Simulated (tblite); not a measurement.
Relaxed scan of CHF₃NSi (charge −1)

CHF₃NSi, charge −1, SMILES N#C[SiH-](F)(F)F, computed with GFN2-xTB relaxed scan under a harmonic restraint, gas phase (tblite 0.8.0).

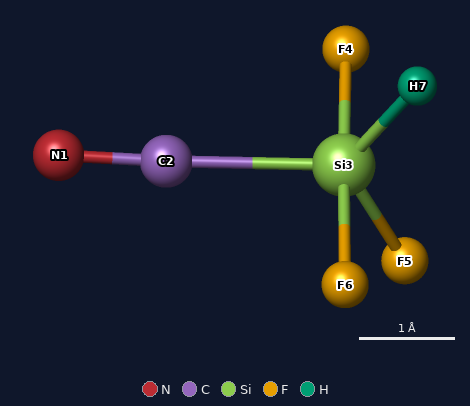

The input geometry (ball-and-stick view, seen at a tilt; atoms are numbered from 1 in the order of the input).

## The input
```
{"job": {"xc": "GFN2-xTB", "basis": "xTB", "coordinate": [["a", [1, 2, 3], 0.5], ["a", [1, 2, 5], 0.5], ["a", [1, 2, 4], -0.5], ["a", [1, 2, 6], -0.5]], "kind": "drive"}, "charge": -1, "multiplicity": 1}
N      2.528502     0.217456     0.171969
C      1.389466     0.109164     0.079154
Si    -0.491877    -0.010757    -0.000938
F     -0.471099    -1.346678     1.062461
F     -1.073535    -0.989132    -1.166601
F     -0.548107     1.286377    -1.109935
H     -1.330016     0.738474     0.936813
```

The first line tells a small driver script what to run in tblite; the rest is the geometry in Å.

Run on 1 CPU thread, shared host.

Launched with:
```bash
OMP_NUM_THREADS=1 python <driver script> task.json out
```

## The program's output
```
point  coordinate     E/eV
  0    -20.500     -594.84215
  1    -13.500     -594.81736
  2     -6.300     -594.78687
  3      0.900     -594.75784
  4      8.200     -594.73532
  5     15.500     -594.72180
  6     22.800     -594.71587
  7     29.800     -594.71086
```

## Key numbers

| quantity | value |
| --- | --- |
| outcome | converged |
| peak memory | 0.19 GiB |

Cost: the tblite run behind this (7 atoms in its input) took 0.26 s on one thread of Intel Xeon Platinum 8488C. The machine was shared, so the time is rough.
